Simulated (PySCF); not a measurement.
**SrF₂: relaxation and vibrations of the singlet**

Where does singlet SrF₂ go from a linear start, is the end point a minimum, and what are its modes, charges and moments?

Method: PBE, basis Sr def2-TZVP with ECP28, F def2-TZVP, scalar-relativistic core potentials, no spin–orbit coupling, density fitting; program: PySCF 2.14.0.

### 1 Starting geometry

3 atoms, charge 0, spin multiplicity 1.

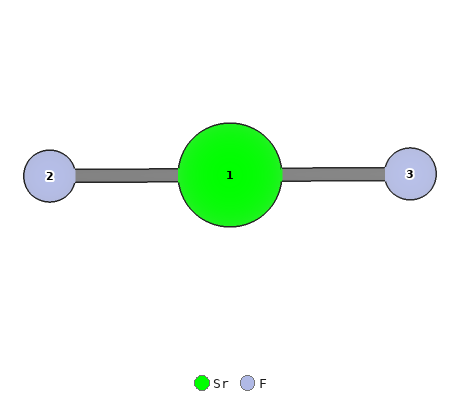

Start geometry, drawn with strontium green, fluorine light blue; atoms are numbered from 1 in the order of the file.

Coordinates in bohr (charge 0 multiplicity 1):
```
Sr    0.0000    0.0000    0.0000
F     0.0000    0.0000    4.7054
F     0.0000    0.0000   -4.7054
```

### 2 First SCF at the start

One driver script runs all steps and calls PySCF; scf.py shows how it sets up the SCF of each step. The optimiser is the driver's own. After this first run the driver tries any further starts and a stability analysis.

scf.py

```python
from pyscf import gto, scf, dft
mol = gto.M(atom='''
Sr     0.000000     0.000000     0.000000
F      0.000000     0.000000     2.490000
F      0.000000     0.000000    -2.490000''',
    basis={'Sr': 'def2-TZVP', 'F': 'def2-TZVP'},
    ecp={'Sr': 'def2-TZVP'},
    charge=0, spin=0)
mf = dft.RKS(mol, xc='PBE')
mf.grids.atom_grid = (50, 194)
aux = {'Sr': 'def2-universal-JKFIT', 'F': 'def2-universal-JKFIT'}
mf = mf.density_fit(auxbasis=aux)
mf.conv_tol = 1e-08
mf.diis_space = 10
mf.max_cycle = 60
mf.init_guess = 'minao'
mf.verbose = 4
mf.kernel()
```

The run is started by

```sh
$ OMP_NUM_THREADS=2 python axn.py task.json out
```

Log:

```text
init E= -228.530525409669
  HOMO = -0.543570049296509  LUMO = -0.260977189766842  gap/eV = 7.68974
cycle= 1 E= -230.176962913722  delta_E= -1.65  |g|= 1.12  |ddm|= 2.63
  HOMO = -0.0545816263084941  LUMO = -0.0428032995000499  gap/eV = 0.32050
cycle= 2 E= -215.466701232555  delta_E= 14.7  |g|= 6.25  |ddm|= 4.14
  HOMO = -0.2243600228198  LUMO = -0.0601235886524698  gap/eV = 4.46910
cycle= 3 E= -230.38291272028  delta_E= -14.9  |g|= 0.367  |ddm|= 3.97
  HOMO = -0.221898230322164  LUMO = -0.114759318017349  gap/eV = 2.91540
cycle= 4 E= -230.406981450216  delta_E= -0.0241  |g|= 0.13  |ddm|= 0.496
  HOMO = -0.222665975288215  LUMO = -0.111218840656512  gap/eV = 3.03263
cycle= 5 E= -230.409878339181  delta_E= -0.0029  |g|= 0.0608  |ddm|= 0.0829
  HOMO = -0.228315912107045  LUMO = -0.111550618725968  gap/eV = 3.17735
cycle= 6 E= -230.410547799716  delta_E= -0.000669  |g|= 0.0116  |ddm|= 0.0307
  HOMO = -0.229098191178736  LUMO = -0.111483128608842  gap/eV = 3.20047
cycle= 7 E= -230.410570495475  delta_E= -2.27e-05  |g|= 0.00116  |ddm|= 0.00611
  HOMO = -0.229154999705264  LUMO = -0.111472512636553  gap/eV = 3.20230
cycle= 8 E= -230.410570708903  delta_E= -2.13e-07  |g|= 9.62e-05  |ddm|= 0.000701
  HOMO = -0.22915084554909  LUMO = -0.111475615209265  gap/eV = 3.20211
cycle= 9 E= -230.410570710612  delta_E= -1.71e-09  |g|= 6.63e-06  |ddm|= 6.89e-05
  HOMO = -0.229148813294599  LUMO = -0.111476094952693  gap/eV = 3.20204
Extra cycle  E= -230.410570710551  delta_E= 6.1e-11  |g|= 2.03e-05  |ddm|= 1.49e-05
converged SCF energy = -230.410570710551
```

This step, with its further starts and checks, ran for 15 s (2 threads of Intel Xeon at 2.50GHz (Skylake/Cascade Lake), shared host).

No lower closed-shell solution turned up in the test of internal stability.

### 3 Relaxing the singlet from the linear start

The program finds D∞h symmetry in the start, which this walk keeps.

Edit scf.py of step 2 so:

```diff
@@ -16 +15,0 @@
-mf.init_guess = 'minao'
```

The optimiser's trace:

```csv
step,energy (Eh),change (kJ/mol),largest symmetric gradient (Eh/bohr)
0,-230.410571,0.00,0.04339
1,-230.430004,-51.02,0.03235
2,-230.440881,-79.58,0.01616
3,-230.442427,-83.64,0.00495
4,-230.442586,-84.06,0.00055
5,-230.442585,-84.05,0.00002
```

The walk took 30 s.

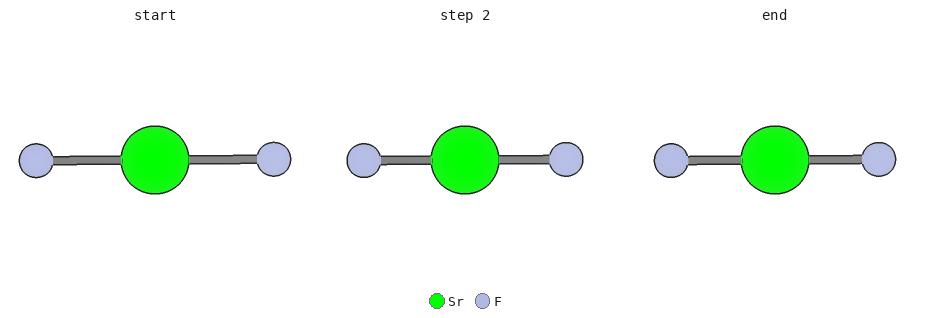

Start and end of the relaxation, with a step between.

It settles in D∞h symmetry, 84.1 kJ/mol below the start, after 5 steps: Sr–F 2.175 Å (×2); F–Sr–F 180.0°.

### 4 Frequencies

The point is checked on the finer grid, and tightened if its gradient asks for it. The Hessian and the dipole derivatives come from central differences of analytic gradients, with steps of 0.02 bohr.

Edit scf.py of step 3 so:

```diff
@@ -4,2 +4,2 @@
-F      0.000000     0.000000     2.490000
-F      0.000000     0.000000    -2.490000''',
+F     -0.000000    -0.000000     2.172207
+F      0.000000     0.000000    -2.172207''',
@@ -10 +10 @@
-mf.grids.atom_grid = (50, 194)
+mf.grids.atom_grid = (75, 302)
@@ -13 +13 @@
-mf.conv_tol = 1e-08
+mf.conv_tol = 1e-10
```

This SCF starts from the last density.

SCF at the final geometry:

```text
init E= -230.442788077507
  HOMO = -0.231190542664724  LUMO = -0.0889859516729388  gap/eV = 3.86958
cycle= 1 E= -230.442788077501  delta_E= 5.12e-12  |g|= 6e-06  |ddm|= 3.82e-06
  HOMO = -0.23119014301643  LUMO = -0.0889859844221839  gap/eV = 3.86957
Extra cycle  E= -230.442788077467  delta_E= 3.48e-11  |g|= 1.58e-05  |ddm|= 9.97e-06
converged SCF energy = -230.442788077467
```

The whole step took 63 s.

Geometry: D∞h; Sr–F 2.172 Å (×2); F–Sr–F 180.0°.

Harmonic modes (main isotopes):

```tsv
symmetry	ω (cm⁻¹)	IR (km/mol)	type
πu	83i	155	bend
σg+	439	0.0	stretch
σu+	448	252	stretch
```

2 modes are imaginary, the largest at 83i cm⁻¹: a saddle point, not a minimum.

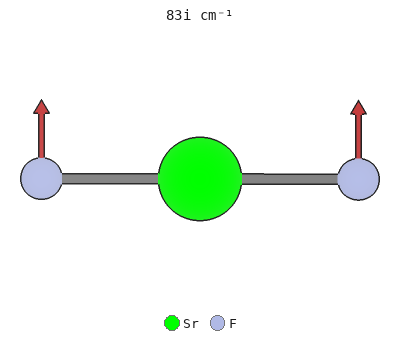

The imaginary mode, as arrows.

Constants and moments:

```yaml
Dipole_moment: 0.00 D
Highest_occupied_level: -6.29 eV
Lowest_empty_level: -2.42 eV
Rotational_constants: 0.09403 cm⁻¹
Zero-point_energy_real_modes: 5.3 kJ/mol
Principal_polarisabilities: 20.5, 20.5, 35.3 bohr³
Atomisation_energy_without_zero-point_energy: 1104 kJ/mol
Principal_traceless_quadrupole_moments_about_the_centre_of_mass: -33.28, 16.64, 16.64 D Å
```

Charges (e) and bond orders:

```csv
atom,Mulliken,Löwdin,polar tensor,Mayer order to Sr1
Sr1,1.32,1.04,1.84,–
"F2,3",-0.66,-0.52,-0.92,0.58
```

Mulliken populations on Sr1 (outside its core potential): s 2.04, p 6.13, d 0.51.

### 5 Downhill along the imaginary mode

The start is the last point, displaced along its most imaginary mode.

The program finds C2v symmetry in the start, which this walk keeps. The walk stops when the largest gradient is under 0.0003 Eh/bohr and the energy has settled too.

Edit scf.py of step 4 so:

```diff
@@ -3,3 +3,3 @@
-Sr     0.000000     0.000000     0.000000
-F     -0.000000    -0.000000     2.172207
-F      0.000000     0.000000    -2.172207''',
+Sr     0.012655     0.107318     0.000000
+F     -0.029278    -0.248280     2.172207
+F     -0.029278    -0.248280    -2.172207''',
@@ -10 +10 @@
-mf.grids.atom_grid = (75, 302)
+mf.grids.atom_grid = (50, 194)
@@ -13 +13 @@
-mf.conv_tol = 1e-10
+mf.conv_tol = 1e-08
```

Steps of the walk:

```
step  energy (Eh)  change (kJ/mol)  largest symmetric gradient (Eh/bohr)
   0  -230.443580             0.00                               0.00890
   1  -230.444258            -1.78                               0.00454
   2  -230.445205            -4.27                               0.00637
   3  -230.447932           -11.43                               0.00676
   4  -230.448505           -12.93                               0.00184
   5  -230.448560           -13.08                               0.00082
   6  -230.448569           -13.10                               0.00082
   7  -230.448583           -13.14                               0.00037
   8  -230.448584           -13.14                               0.00006
```

The walk took 66 s.

Geometry (Å) and forces (eV/Å) at some steps:

```
step 0
Sr   0.013   0.107   0.000   0.025   0.013   0.000
F   -0.029  -0.248   2.172  -0.012  -0.007  -0.458
F   -0.029  -0.248  -2.172  -0.012  -0.007   0.458
step 1
Sr   0.015   0.125   0.000   0.037   0.108   0.000
F   -0.030  -0.257   2.147  -0.018  -0.054  -0.233
F   -0.030  -0.257  -2.147  -0.018  -0.054   0.233
step 4
Sr   0.053   0.449   0.000  -0.003   0.096   0.000
F   -0.049  -0.419   1.944   0.001  -0.048   0.038
F   -0.049  -0.419  -1.944   0.001  -0.048  -0.038
step 8
Sr   0.060   0.511   0.000  -0.016  -0.001   0.000
F   -0.053  -0.450   1.899   0.008   0.001  -0.003
F   -0.053  -0.450  -1.899   0.008   0.001   0.003
```

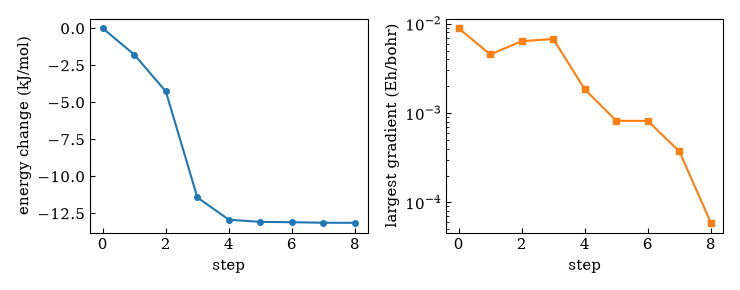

Energy and largest gradient along the walk.

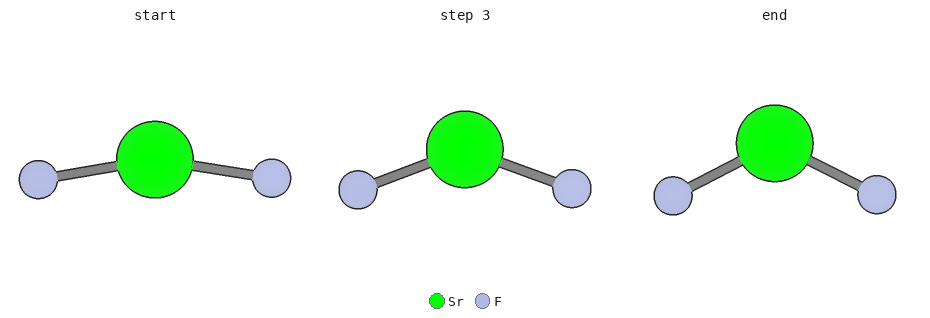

Start and end of the relaxation, with a step between.

End point (C2v, 8 steps, 13.1 kJ/mol gained): Sr–F 2.131 Å (×2); F–Sr–F 126.0°.

### 6 Vibrations and properties at this point

The same treatment as at the point before.

Edit scf.py of step 5 so:

```diff
@@ -3,3 +3,3 @@
-Sr     0.012655     0.107318     0.000000
-F     -0.029278    -0.248280     2.172207
-F     -0.029278    -0.248280    -2.172207''',
+Sr     0.034190     0.289931    -0.000000
+F     -0.079116    -0.670914     1.898592
+F     -0.079116    -0.670914    -1.898592''',
@@ -10 +10 @@
-mf.grids.atom_grid = (50, 194)
+mf.grids.atom_grid = (75, 302)
@@ -13 +13 @@
-mf.conv_tol = 1e-08
+mf.conv_tol = 1e-10
```

Log of the central SCF (cycles and frontier levels):

```text
init E= -230.44872965153
  HOMO = -0.241495989939728  LUMO = -0.0877076320296162  gap/eV = 4.18479
cycle= 1 E= -230.448729651509  delta_E= 2.12e-11  |g|= 1.22e-05  |ddm|= 8.45e-06
  HOMO = -0.241499359030464  LUMO = -0.0877073455359536  gap/eV = 4.18489
cycle= 2 E= -230.448729651371  delta_E= 1.38e-10  |g|= 3.18e-05  |ddm|= 2.04e-05
  HOMO = -0.241496952038399  LUMO = -0.0877074976671146  gap/eV = 4.18482
cycle= 3 E= -230.448729651534  delta_E= -1.63e-10  |g|= 6.99e-07  |ddm|= 1.45e-05
  HOMO = -0.241496927196604  LUMO = -0.0877075213929999  gap/eV = 4.18482
cycle= 4 E= -230.448729651534  delta_E= -3.98e-13  |g|= 1.87e-07  |ddm|= 5.33e-07
  HOMO = -0.241496946482546  LUMO = -0.0877075225639565  gap/eV = 4.18482
Extra cycle  E= -230.448729651533  delta_E= 9.09e-13  |g|= 4.91e-07  |ddm|= 3.07e-07
converged SCF energy = -230.448729651533
```

The whole step ran for 63 s (2 threads of Intel Xeon at 2.50GHz (Skylake/Cascade Lake), shared host).

Geometry: C2v; Sr–F 2.131 Å (×2); F–Sr–F 126.0°.

Modes, for the most abundant isotopes:

| symmetry | ω (cm⁻¹) | IR (km/mol) | μ (u) |
| --- | --- | --- | --- |
| a1 | 90 | 36.3 | 22.58 |
| a1 | 468 | 41.1 | 20.60 |
| b2 | 468 | 199 | 23.76 |

All wavenumbers are real: a minimum.

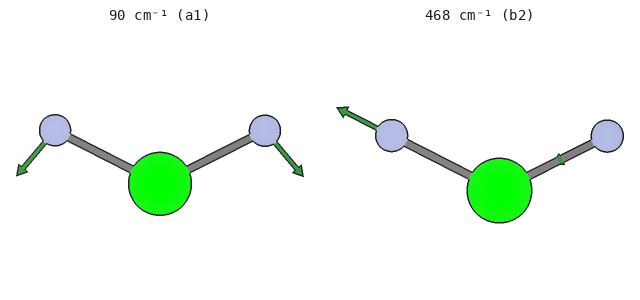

How the atoms move in 2 of the modes.

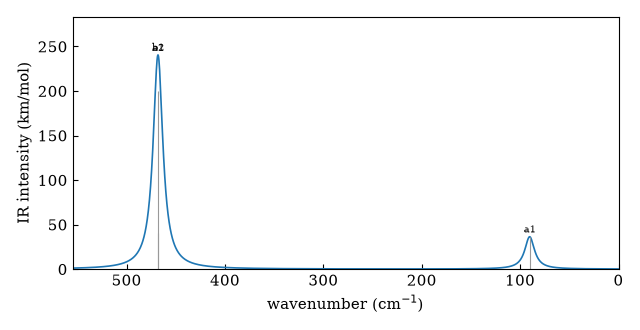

The harmonic infrared spectrum (widths in cm⁻¹). Lines are broadened to a width of 12 cm⁻¹ (Lorentzian).

Properties at this point:

```
Dipole moment                                                   : 6.33 D
Highest occupied level                                          : -6.57 eV
Lowest empty level                                              : -2.39 eV
Rotational constants                                            : 0.6788, 0.1231, 0.1042 cm⁻¹
Zero-point energy                                               : 6.1 kJ/mol
Principal polarisabilities                                      : 19.2, 23.1, 36.1 bohr³
Atomisation energy without zero-point energy                    : 1119 kJ/mol
Principal traceless quadrupole moments about the centre of mass : -23.44, 9.68, 13.76 D Å
Entropy at 298.15 K and 1 bar                                   : 288.4 J/(mol K)
Heat capacity Cp at 298.15 K                                    : 52.5 J/(mol K)
Enthalpy at 298.15 K above 0 K                                  : 13.20 kJ/mol
Rotational symmetry number                                      : 2
```

Charges (e) and bond orders:

```
atom  Mulliken  Löwdin  polar tensor  Mayer order to Sr1
 Sr1      1.29    0.99          1.72                   –
F2,3     -0.65   -0.49         -0.86                0.62
```

Mulliken populations on Sr1 (outside its core potential): s 2.05, p 6.09, d 0.57.

### 7 All stationary points

| spin | group | bonds | imaginary modes (cm⁻¹) | ΔE (kJ/mol) | with zero-point energy |
| --- | --- | --- | --- | --- | --- |
| singlet | C2v | Sr–F 2.131 Å (×2) | none | 0.0 | 0.0 |
| singlet | D∞h | Sr–F 2.172 Å (×2) | 83i, 83i | 15.6 | – |

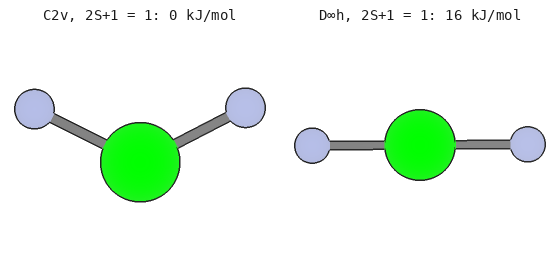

The points, lowest first (strontium green, fluorine light blue).

### 8 Fields at the lowest minimum

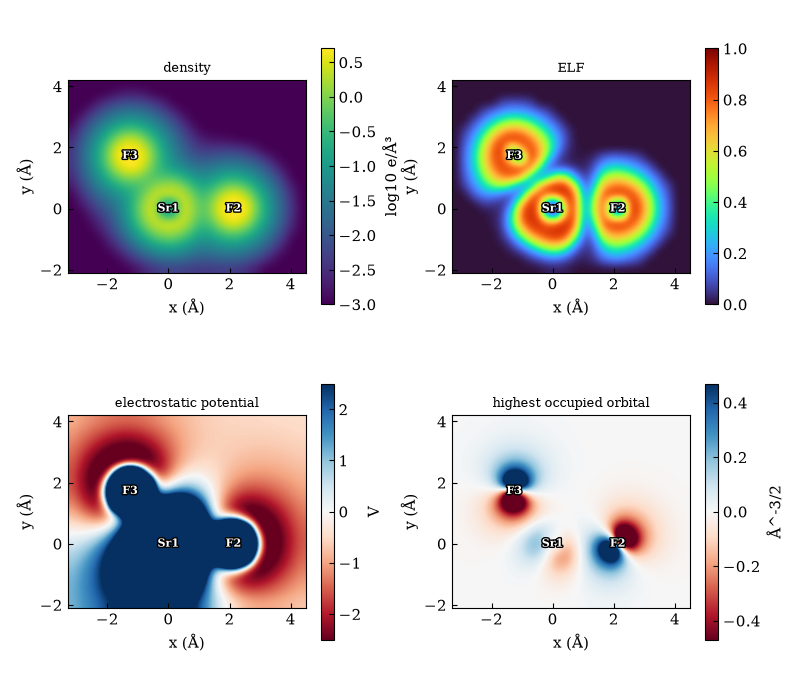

The plane holds Sr1 at (0.00, 0.00), F2 at (2.13, 0.00), F3 at (-1.25, 1.72) Å. ELF is set to 0 where the density is under 0.005 e/Å³; an orbital's overall sign is arbitrary. The potential's colours end at ±2.5 V. Electrons inside core potentials are absent.

Making the fields took 1.7 s.

### 9 What came out

| quantity | value |
| --- | --- |
| minimum | singlet, C2v |
| geometry | Sr–F 2.131 Å (×2); F–Sr–F 126.0° |
| wavenumbers (cm⁻¹) | 90 (a1), 468 (a1), 468 (b2) |
| dipole moment | 6.33 D |
| highest occupied, lowest empty level | -6.57, -2.39 eV |
| polar-tensor charge of Sr1 | +1.72 e |
| zero-point energy | 6.1 kJ/mol |
| entropy at 298.15 K | 288.4 J/(mol K) |
| atomisation energy (no zero-point energy) | 1119 kJ/mol |

In words: The linear start (D∞h) ends in a minimum of C2v symmetry, after a stop at a second-order saddle point 15.6 kJ/mol higher, from which it was pushed off along an imaginary mode. The strongest infrared band lies at 468 cm⁻¹ (b2, stretch). With 6.3 D the molecule is strongly polar. Only this shape and spin were tried, so other structures or states may lie lower.

The search up to here took 4 min.
